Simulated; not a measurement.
**BSi2NH8: molecular dynamics (part 1 of 3)**

The run: molecular dynamics of BSi2NH8. Method and program: RKS BLYP/def2-SVP.

It belongs to a series of runs on one base structure; here: dynamics from the highest image of the converged band.

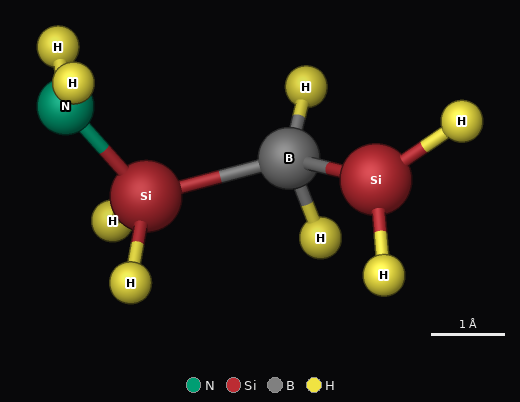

Fig. 1: The structure as given in the input (ball-and-stick view, seen at a tilt).

The input
```yaml
crystal:
  periodic: [false, false, false]
  atoms:
    - { symbol: "N", position_ang: [-1.213256, 2.045309, -0.186599] }
    - { symbol: Si, position_ang: [-1.217786, 0.276619, -0.257616] }
    - { symbol: B, position_ang: [0.60779, -0.622408, -0.540811] }
    - { symbol: Si, position_ang: [1.716681, -1.190409, 0.89518] }
    - { symbol: H, position_ang: [-0.70525, 2.481651, 0.591273] }
    - { symbol: H, position_ang: [-0.956579, 2.533493, -1.052424] }
    - { symbol: H, position_ang: [-1.871945, -0.201303, 1.011638] }
    - { symbol: H, position_ang: [-2.114235, -0.066516, -1.414823] }
    - { symbol: H, position_ang: [1.214262, -0.244236, -1.5248] }
    - { symbol: H, position_ang: [0.195799, -1.814913, -0.533356] }
    - { symbol: H, position_ang: [1.197704, -2.018036, 2.041776] }
    - { symbol: H, position_ang: [3.223912, -1.23445, 1.004662] }
basis:
  gaussian: { orbitals: def2-SVP }
hamiltonian:
  xc: blyp
md:
  timestep: 0.5
  n_steps: 200
  ensemble: nve
  temperature: 100.0
  initial_velocities: maxwell_boltzmann
  seed: 9917
```

Run as:
```bash
dft run input.yaml --threads 2 --pin off --max-ram 3072MiB --backend cpu --events-out ev --progress --plain --runs-dir out
```

What the program printed
```
Engine: dft, x86_64-unknown-linux-gnu
Functional definition: BLYP
  parameter beta = 0.0042
  parameter a = 0.04918
  parameter b = 0.132
  parameter c = 0.2533
  parameter d = 0.349
  exchange = b88_x(beta = beta)
  correlation = lyp_c(a = a, b = b, c = c, d = d)
1182 factors; their error is unknown
mean field evaluation 1: about -18028.3640 eV, gradient 7.4e1 eV
mean field evaluation 2: about -17958.1432 eV, gradient 1.4e2 eV
mean field evaluation 4: about -18041.6573 eV, gradient 1.4e1 eV
mean field evaluation 8: about -18042.4462 eV, gradient 1.2e-1 eV
mean field evaluation 16: about -18042.3655 eV, gradient 1.7e-3 eV
mean field -18042.36545309 eV, -663.0447008466 hartree, gradient 2.2e-5 eV, S^2 0.000000; 0 other end points of the search recorded, 0 dependent functions left out
the calculation of the forces begins
reference -18042.36585881 eV, -663.0447157563 hartree; 24, 24 occupied and 80, 80 virtual orbitals, 1182 factors
md step     0: t =     0.00 fs  T =   100.0 K  F+E_penalty+E_count = -18042.36545309 eV  E_kin = 0.129260 eV  conserved = -18042.23619309 eV  (30 SCF iters)
these checks for a lower state are left out or cut short: starts, cluster_reference, orbital_swaps, neighbouring_geometries, increment
1182 factors; their error is unknown
mean field -18042.36419278 eV, -663.0446545310 hartree, gradient 1.0e-5 eV, S^2 0.000000; 0 other end points of the search recorded, 0 dependent functions left out
the calculation of the forces begins
reference -18042.36459866 eV, -663.0446694467 hartree; 24, 24 occupied and 80, 80 virtual orbitals, 1182 factors
md step     1: t =     0.50 fs  T =    99.0 K  F+E_penalty+E_count = -18042.36419278 eV  E_kin = 0.128011 eV  conserved = -18042.23618176 eV  (32 SCF iters)
[... from here on the SCF iterations and repeated set-up lines of each step are left out, up to the last step ...]
md step     2: t =     1.00 fs  T =    96.3 K  F+E_penalty+E_count = -18042.36065940 eV  E_kin = 0.124519 eV  conserved = -18042.23614078 eV  (32 SCF iters)
md step     3: t =     1.50 fs  T =    92.4 K  F+E_penalty+E_count = -18042.35551260 eV  E_kin = 0.119427 eV  conserved = -18042.23608526 eV  (32 SCF iters)
md step     4: t =     2.00 fs  T =    87.9 K  F+E_penalty+E_count = -18042.34963573 eV  E_kin = 0.113601 eV  conserved = -18042.23603488 eV  (32 SCF iters)
md step     5: t =     2.50 fs  T =    83.4 K  F+E_penalty+E_count = -18042.34382914 eV  E_kin = 0.107823 eV  conserved = -18042.23600579 eV  (32 SCF iters)
md step     6: t =     3.00 fs  T =    79.3 K  F+E_penalty+E_count = -18042.33855551 eV  E_kin = 0.102551 eV  conserved = -18042.23600486 eV  (32 SCF iters)
md step     7: t =     3.50 fs  T =    75.7 K  F+E_penalty+E_count = -18042.33383143 eV  E_kin = 0.097804 eV  conserved = -18042.23602777 eV  (32 SCF iters)
md step     8: t =     4.00 fs  T =    72.1 K  F+E_penalty+E_count = -18042.32929619 eV  E_kin = 0.093235 eV  conserved = -18042.23606110 eV  (32 SCF iters)
md step     9: t =     4.50 fs  T =    68.3 K  F+E_penalty+E_count = -18042.32442189 eV  E_kin = 0.088334 eV  conserved = -18042.23608815 eV  (32 SCF iters)
md step    10: t =     5.00 fs  T =    64.0 K  F+E_penalty+E_count = -18042.31877859 eV  E_kin = 0.082684 eV  conserved = -18042.23609468 eV  (32 SCF iters)
md step    11: t =     5.50 fs  T =    58.9 K  F+E_penalty+E_count = -18042.31225789 eV  E_kin = 0.076183 eV  conserved = -18042.23607461 eV  (32 SCF iters)
md step    12: t =     6.00 fs  T =    53.5 K  F+E_penalty+E_count = -18042.30517032 eV  E_kin = 0.069138 eV  conserved = -18042.23603265 eV  (32 SCF iters)
md step    13: t =     6.50 fs  T =    48.1 K  F+E_penalty+E_count = -18042.29817262 eV  E_kin = 0.062190 eV  conserved = -18042.23598264 eV  (32 SCF iters)
md step    14: t =     7.00 fs  T =    43.4 K  F+E_penalty+E_count = -18042.29204251 eV  E_kin = 0.056098 eV  conserved = -18042.23594412 eV  (32 SCF iters)
md step    15: t =     7.50 fs  T =    39.8 K  F+E_penalty+E_count = -18042.28737770 eV  E_kin = 0.051445 eV  conserved = -18042.23593285 eV  (32 SCF iters)
md step    16: t =     8.00 fs  T =    37.4 K  F+E_penalty+E_count = -18042.28435270 eV  E_kin = 0.048399 eV  conserved = -18042.23595325 eV  (32 SCF iters)
md step    17: t =     8.50 fs  T =    36.1 K  F+E_penalty+E_count = -18042.28265148 eV  E_kin = 0.046656 eV  conserved = -18042.23599564 eV  (33 SCF iters)
md step    18: t =     9.00 fs  T =    35.3 K  F+E_penalty+E_count = -18042.28161790 eV  E_kin = 0.045578 eV  conserved = -18042.23604033 eV  (31 SCF iters)
md step    19: t =     9.50 fs  T =    34.4 K  F+E_penalty+E_count = -18042.28055835 eV  E_kin = 0.044491 eV  conserved = -18042.23606724 eV  (32 SCF iters)
md step    20: t =    10.00 fs  T =    33.3 K  F+E_penalty+E_count = -18042.27905361 eV  E_kin = 0.042989 eV  conserved = -18042.23606479 eV  (32 SCF iters)
md step    21: t =    10.50 fs  T =    31.8 K  F+E_penalty+E_count = -18042.27713875 eV  E_kin = 0.041104 eV  conserved = -18042.23603497 eV  (32 SCF iters)
md step    22: t =    11.00 fs  T =    30.4 K  F+E_penalty+E_count = -18042.27527483 eV  E_kin = 0.039283 eV  conserved = -18042.23599170 eV  (32 SCF iters)
md step    23: t =    11.50 fs  T =    29.5 K  F+E_penalty+E_count = -18042.27413315 eV  E_kin = 0.038179 eV  conserved = -18042.23595457 eV  (24 SCF iters)
md step    24: t =    12.00 fs  T =    29.7 K  F+E_penalty+E_count = -18042.27429041 eV  E_kin = 0.038350 eV  conserved = -18042.23594032 eV  (24 SCF iters)
md step    25: t =    12.50 fs  T =    31.0 K  F+E_penalty+E_count = -18042.27596699 eV  E_kin = 0.040011 eV  conserved = -18042.23595594 eV  (24 SCF iters)
md step    26: t =    13.00 fs  T =    33.2 K  F+E_penalty+E_count = -18042.27891764 eV  E_kin = 0.042922 eV  conserved = -18042.23599588 eV  (24 SCF iters)
md step    27: t =    13.50 fs  T =    36.0 K  F+E_penalty+E_count = -18042.28251782 eV  E_kin = 0.046473 eV  conserved = -18042.23604453 eV  (32 SCF iters)
md step    28: t =    14.00 fs  T =    38.6 K  F+E_penalty+E_count = -18042.28600688 eV  E_kin = 0.049925 eV  conserved = -18042.23608209 eV  (32 SCF iters)
md step    29: t =    14.50 fs  T =    40.8 K  F+E_penalty+E_count = -18042.28879200 eV  E_kin = 0.052698 eV  conserved = -18042.23609415 eV  (32 SCF iters)
md step    30: t =    15.00 fs  T =    42.2 K  F+E_penalty+E_count = -18042.29068570 eV  E_kin = 0.054611 eV  conserved = -18042.23607498 eV  (32 SCF iters)
md step    31: t =    15.50 fs  T =    43.3 K  F+E_penalty+E_count = -18042.29198818 eV  E_kin = 0.055956 eV  conserved = -18042.23603229 eV  (32 SCF iters)
md step    32: t =    16.00 fs  T =    44.4 K  F+E_penalty+E_count = -18042.29336450 eV  E_kin = 0.057380 eV  conserved = -18042.23598457 eV  (32 SCF iters)
md step    33: t =    16.50 fs  T =    46.1 K  F+E_penalty+E_count = -18042.29555598 eV  E_kin = 0.059602 eV  conserved = -18042.23595360 eV  (32 SCF iters)
md step    34: t =    17.00 fs  T =    48.8 K  F+E_penalty+E_count = -18042.29904123 eV  E_kin = 0.063087 eV  conserved = -18042.23595472 eV  (32 SCF iters)
md step    35: t =    17.50 fs  T =    52.5 K  F+E_penalty+E_count = -18042.30379996 eV  E_kin = 0.067811 eV  conserved = -18042.23598893 eV  (32 SCF iters)
md step    36: t =    18.00 fs  T =    56.7 K  F+E_penalty+E_count = -18042.30929761 eV  E_kin = 0.073255 eV  conserved = -18042.23604214 eV  (32 SCF iters)
md step    37: t =    18.50 fs  T =    60.8 K  F+E_penalty+E_count = -18042.31470231 eV  E_kin = 0.078610 eV  conserved = -18042.23609196 eV  (32 SCF iters)
md step    38: t =    19.00 fs  T =    64.3 K  F+E_penalty+E_count = -18042.31922946 eV  E_kin = 0.083111 eV  conserved = -18042.23611866 eV  (32 SCF iters)
md step    39: t =    19.50 fs  T =    66.8 K  F+E_penalty+E_count = -18042.32244906 eV  E_kin = 0.086335 eV  conserved = -18042.23611377 eV  (31 SCF iters)
md step    40: t =    20.00 fs  T =    68.3 K  F+E_penalty+E_count = -18042.32441964 eV  E_kin = 0.088337 eV  conserved = -18042.23608308 eV  (32 SCF iters)
md step    41: t =    20.50 fs  T =    69.3 K  F+E_penalty+E_count = -18042.32560165 eV  E_kin = 0.089559 eV  conserved = -18042.23604309 eV  (32 SCF iters)
md step    42: t =    21.00 fs  T =    70.1 K  F+E_penalty+E_count = -18042.32660471 eV  E_kin = 0.090592 eV  conserved = -18042.23601298 eV  (32 SCF iters)
md step    43: t =    21.50 fs  T =    71.1 K  F+E_penalty+E_count = -18042.32789131 eV  E_kin = 0.091885 eV  conserved = -18042.23600611 eV  (32 SCF iters)
md step    44: t =    22.00 fs  T =    72.4 K  F+E_penalty+E_count = -18042.32956929 eV  E_kin = 0.093544 eV  conserved = -18042.23602510 eV  (32 SCF iters)
md step    45: t =    22.50 fs  T =    73.7 K  F+E_penalty+E_count = -18042.33135471 eV  E_kin = 0.095295 eV  conserved = -18042.23606014 eV  (32 SCF iters)
md step    46: t =    23.00 fs  T =    74.7 K  F+E_penalty+E_count = -18042.33271424 eV  E_kin = 0.096619 eV  conserved = -18042.23609522 eV  (32 SCF iters)
md step    47: t =    23.50 fs  T =    75.0 K  F+E_penalty+E_count = -18042.33311252 eV  E_kin = 0.096998 eV  conserved = -18042.23611447 eV  (32 SCF iters)
md step    48: t =    24.00 fs  T =    74.4 K  F+E_penalty+E_count = -18042.33226106 eV  E_kin = 0.096153 eV  conserved = -18042.23610821 eV  (32 SCF iters)
md step    49: t =    24.50 fs  T =    72.9 K  F+E_penalty+E_count = -18042.33026916 eV  E_kin = 0.094192 eV  conserved = -18042.23607689 eV  (32 SCF iters)
md step    50: t =    25.00 fs  T =    70.9 K  F+E_penalty+E_count = -18042.32763545 eV  E_kin = 0.091604 eV  conserved = -18042.23603130 eV  (32 SCF iters)
md step    51: t =    25.50 fs  T =    68.9 K  F+E_penalty+E_count = -18042.32507684 eV  E_kin = 0.089088 eV  conserved = -18042.23598912 eV  (32 SCF iters)
md step    52: t =    26.00 fs  T =    67.5 K  F+E_penalty+E_count = -18042.32325378 eV  E_kin = 0.087286 eV  conserved = -18042.23596746 eV  (32 SCF iters)
md step    53: t =    26.50 fs  T =    66.9 K  F+E_penalty+E_count = -18042.32250409 eV  E_kin = 0.086529 eV  conserved = -18042.23597541 eV  (32 SCF iters)
md step    54: t =    27.00 fs  T =    67.1 K  F+E_penalty+E_count = -18042.32270485 eV  E_kin = 0.086696 eV  conserved = -18042.23600904 eV  (32 SCF iters)
md step    55: t =    27.50 fs  T =    67.5 K  F+E_penalty+E_count = -18042.32333454 eV  E_kin = 0.087282 eV  conserved = -18042.23605292 eV  (31 SCF iters)
md step    56: t =    28.00 fs  T =    67.8 K  F+E_penalty+E_count = -18042.32371355 eV  E_kin = 0.087627 eV  conserved = -18042.23608701 eV  (31 SCF iters)
md step    57: t =    28.50 fs  T =    67.5 K  F+E_penalty+E_count = -18042.32331430 eV  E_kin = 0.087219 eV  conserved = -18042.23609540 eV  (31 SCF iters)
md step    58: t =    29.00 fs  T =    66.5 K  F+E_penalty+E_count = -18042.32200234 eV  E_kin = 0.085927 eV  conserved = -18042.23607504 eV  (31 SCF iters)
md step    59: t =    29.50 fs  T =    65.0 K  F+E_penalty+E_count = -18042.32009520 eV  E_kin = 0.084061 eV  conserved = -18042.23603451 eV  (31 SCF iters)
md step    60: t =    30.00 fs  T =    63.6 K  F+E_penalty+E_count = -18042.31822452 eV  E_kin = 0.082233 eV  conserved = -18042.23599164 eV  (31 SCF iters)
md step    61: t =    30.50 fs  T =    62.7 K  F+E_penalty+E_count = -18042.31705893 eV  E_kin = 0.081094 eV  conserved = -18042.23596505 eV  (31 SCF iters)
md step    62: t =    31.00 fs  T =    62.7 K  F+E_penalty+E_count = -18042.31701278 eV  E_kin = 0.081046 eV  conserved = -18042.23596638 eV  (31 SCF iters)
md step    63: t =    31.50 fs  T =    63.5 K  F+E_penalty+E_count = -18042.31806460 eV  E_kin = 0.082069 eV  conserved = -18042.23599551 eV  (31 SCF iters)
md step    64: t =    32.00 fs  T =    64.8 K  F+E_penalty+E_count = -18042.31975830 eV  E_kin = 0.083717 eV  conserved = -18042.23604112 eV  (31 SCF iters)
md step    65: t =    32.50 fs  T =    66.0 K  F+E_penalty+E_count = -18042.32138013 eV  E_kin = 0.085295 eV  conserved = -18042.23608557 eV  (31 SCF iters)
md step    66: t =    33.00 fs  T =    66.6 K  F+E_penalty+E_count = -18042.32223460 eV  E_kin = 0.086123 eV  conserved = -18042.23611190 eV  (31 SCF iters)
md step    67: t =    33.50 fs  T =    66.4 K  F+E_penalty+E_count = -18042.32191113 eV  E_kin = 0.085802 eV  conserved = -18042.23610938 eV  (31 SCF iters)
md step    68: t =    34.00 fs  T =    65.3 K  F+E_penalty+E_count = -18042.32044704 eV  E_kin = 0.084368 eV  conserved = -18042.23607904 eV  (31 SCF iters)
md step    69: t =    34.50 fs  T =    63.7 K  F+E_penalty+E_count = -18042.31832135 eV  E_kin = 0.082290 eV  conserved = -18042.23603140 eV  (31 SCF iters)
md step    70: t =    35.00 fs  T =    62.1 K  F+E_penalty+E_count = -18042.31628294 eV  E_kin = 0.080298 eV  conserved = -18042.23598463 eV  (31 SCF iters)
md step    71: t =    35.50 fs  T =    61.2 K  F+E_penalty+E_count = -18042.31506381 eV  E_kin = 0.079107 eV  conserved = -18042.23595730 eV  (31 SCF iters)
md step    72: t =    36.00 fs  T =    61.2 K  F+E_penalty+E_count = -18042.31508953 eV  E_kin = 0.079129 eV  conserved = -18042.23596031 eV  (31 SCF iters)
md step    73: t =    36.50 fs  T =    62.1 K  F+E_penalty+E_count = -18042.31631307 eV  E_kin = 0.080322 eV  conserved = -18042.23599117 eV  (31 SCF iters)
md step    74: t =    37.00 fs  T =    63.6 K  F+E_penalty+E_count = -18042.31825529 eV  E_kin = 0.082220 eV  conserved = -18042.23603514 eV  (31 SCF iters)
md step    75: t =    37.50 fs  T =    65.1 K  F+E_penalty+E_count = -18042.32023811 eV  E_kin = 0.084168 eV  conserved = -18042.23607057 eV  (32 SCF iters)
md step    76: t =    38.00 fs  T =    66.2 K  F+E_penalty+E_count = -18042.32170901 eV  E_kin = 0.085627 eV  conserved = -18042.23608192 eV  (34 SCF iters)
md step    77: t =    38.50 fs  T =    66.9 K  F+E_penalty+E_count = -18042.32249393 eV  E_kin = 0.086431 eV  conserved = -18042.23606334 eV  (34 SCF iters)
md step    78: t =    39.00 fs  T =    67.2 K  F+E_penalty+E_count = -18042.32287566 eV  E_kin = 0.086851 eV  conserved = -18042.23602436 eV  (34 SCF iters)
md step    79: t =    39.50 fs  T =    67.7 K  F+E_penalty+E_count = -18042.32345403 eV  E_kin = 0.087471 eV  conserved = -18042.23598307 eV  (30 SCF iters)
md step    80: t =    40.00 fs  T =    68.8 K  F+E_penalty+E_count = -18042.32486698 eV  E_kin = 0.088909 eV  conserved = -18042.23595835 eV  (33 SCF iters)
md step    81: t =    40.50 fs  T =    70.8 K  F+E_penalty+E_count = -18042.32749963 eV  E_kin = 0.091539 eV  conserved = -18042.23596111 eV  (33 SCF iters)
md step    82: t =    41.00 fs  T =    73.7 K  F+E_penalty+E_count = -18042.33131287 eV  E_kin = 0.095323 eV  conserved = -18042.23599003 eV  (32 SCF iters)
md step    83: t =    41.50 fs  T =    77.2 K  F+E_penalty+E_count = -18042.33585932 eV  E_kin = 0.099825 eV  conserved = -18042.23603389 eV  (33 SCF iters)
md step    84: t =    42.00 fs  T =    80.8 K  F+E_penalty+E_count = -18042.34046248 eV  E_kin = 0.104388 eV  conserved = -18042.23607477 eV  (32 SCF iters)
md step    85: t =    42.50 fs  T =    83.8 K  F+E_penalty+E_count = -18042.34448157 eV  E_kin = 0.108383 eV  conserved = -18042.23609857 eV  (33 SCF iters)
md step    86: t =    43.00 fs  T =    86.2 K  F+E_penalty+E_count = -18042.34754211 eV  E_kin = 0.111445 eV  conserved = -18042.23609753 eV  (31 SCF iters)
md step    87: t =    43.50 fs  T =    87.9 K  F+E_penalty+E_count = -18042.34965716 eV  E_kin = 0.113583 eV  conserved = -18042.23607382 eV  (31 SCF iters)
md step    88: t =    44.00 fs  T =    89.1 K  F+E_penalty+E_count = -18042.35119264 eV  E_kin = 0.115154 eV  conserved = -18042.23603815 eV  (31 SCF iters)
md step    89: t =    44.50 fs  T =    90.3 K  F+E_penalty+E_count = -18042.35269317 eV  E_kin = 0.116685 eV  conserved = -18042.23600792 eV  (31 SCF iters)
md step    90: t =    45.00 fs  T =    91.8 K  F+E_penalty+E_count = -18042.35462348 eV  E_kin = 0.118626 eV  conserved = -18042.23599709 eV  (31 SCF iters)
md step    91: t =    45.50 fs  T =    93.7 K  F+E_penalty+E_count = -18042.35714086 eV  E_kin = 0.121128 eV  conserved = -18042.23601328 eV  (31 SCF iters)
md step    92: t =    46.00 fs  T =    95.9 K  F+E_penalty+E_count = -18042.35998904 eV  E_kin = 0.123938 eV  conserved = -18042.23605084 eV  (31 SCF iters)
md step    93: t =    46.50 fs  T =    97.9 K  F+E_penalty+E_count = -18042.36258227 eV  E_kin = 0.126488 eV  conserved = -18042.23609424 eV  (31 SCF iters)
md step    94: t =    47.00 fs  T =    99.1 K  F+E_penalty+E_count = -18042.36424549 eV  E_kin = 0.128121 eV  conserved = -18042.23612452 eV  (31 SCF iters)
md step    95: t =    47.50 fs  T =    99.3 K  F+E_penalty+E_count = -18042.36450800 eV  E_kin = 0.128380 eV  conserved = -18042.23612771 eV  (31 SCF iters)
md step    96: t =    48.00 fs  T =    98.4 K  F+E_penalty+E_count = -18042.36331813 eV  E_kin = 0.127217 eV  conserved = -18042.23610155 eV  (31 SCF iters)
md step    97: t =    48.50 fs  T =    96.7 K  F+E_penalty+E_count = -18042.36108072 eV  E_kin = 0.125025 eV  conserved = -18042.23605603 eV  (31 SCF iters)
md step    98: t =    49.00 fs  T =    94.8 K  F+E_penalty+E_count = -18042.35850263 eV  E_kin = 0.122493 eV  conserved = -18042.23600913 eV  (30 SCF iters)
md step    99: t =    49.50 fs  T =    93.1 K  F+E_penalty+E_count = -18042.35631375 eV  E_kin = 0.120335 eV  conserved = -18042.23597898 eV  (31 SCF iters)
md step   100: t =    50.00 fs  T =    92.1 K  F+E_penalty+E_count = -18042.35498527 eV  E_kin = 0.119009 eV  conserved = -18042.23597629 eV  (25 SCF iters)
md step   101: t =    50.50 fs  T =    91.7 K  F+E_penalty+E_count = -18042.35456244 eV  E_kin = 0.118562 eV  conserved = -18042.23600002 eV  (24 SCF iters)
md step   102: t =    51.00 fs  T =    91.8 K  F+E_penalty+E_count = -18042.35467617 eV  E_kin = 0.118637 eV  conserved = -18042.23603915 eV  (31 SCF iters)
md step   103: t =    51.50 fs  T =    91.8 K  F+E_penalty+E_count = -18042.35471535 eV  E_kin = 0.118638 eV  conserved = -18042.23607738 eV  (31 SCF iters)
md step   104: t =    52.00 fs  T =    91.3 K  F+E_penalty+E_count = -18042.35408290 eV  E_kin = 0.117983 eV  conserved = -18042.23609945 eV  (32 SCF iters)
md step   105: t =    52.50 fs  T =    90.0 K  F+E_penalty+E_count = -18042.35243437 eV  E_kin = 0.116338 eV  conserved = -18042.23609670 eV  (31 SCF iters)
md step   106: t =    53.00 fs  T =    88.0 K  F+E_penalty+E_count = -18042.34981291 eV  E_kin = 0.113743 eV  conserved = -18042.23607023 eV  (31 SCF iters)
```

Run time: the BLYP/def2-SVP dynamics run behind this (12 atoms in its input) needed 3.2 min of wall time on 2 threads of Intel Xeon 6975P-C (Granite Rapids), with a peak memory of 0.15 GiB. The host was shared, and the program was a development build.
